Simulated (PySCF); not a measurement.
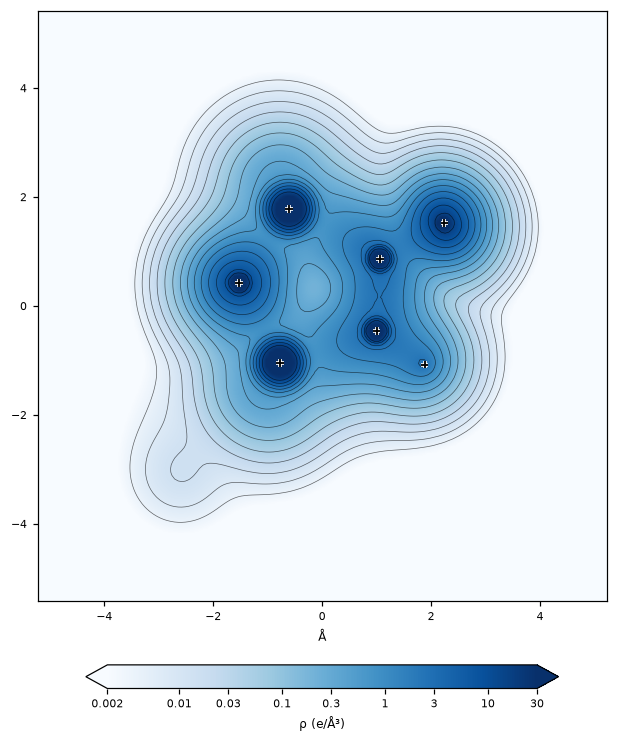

The electron density on a plane through atoms (crosses mark nuclei in the plane).

Method: PySCF 2.14.0, wB97X-D/def2-SVPD, SCF density, gas phase.

Candidates:
A. C$_{3}$H$_{7}$FO$_{2}$Si$_{2}$
B. C$_{4}$H$_{7}$ClO$_{2}$Si

Q: Which system is this?

A: Candidate A: C$_{3}$H$_{7}$FO$_{2}$Si$_{2}$ on the plane of atoms C4, Si3 and O8, which holds Si, C, F, O and H. C–C (1.33 Å): ρ at the midpoint is about 2.3 e/Å³. C–F (1.36 Å): the density is about 2.2 e/Å³ at the midpoint, with its minimum of 1.6 e/Å³ about 0.5 Å from C.

Of two timed runs behind this (TDDFT wB97X-D/def2-SVPD; inputs of 15 atoms), the shorter took 76 s of wall time and the longer 80 s, on one thread of Arm Neoverse V1. The hosts were shared with other jobs, which can slow a run.
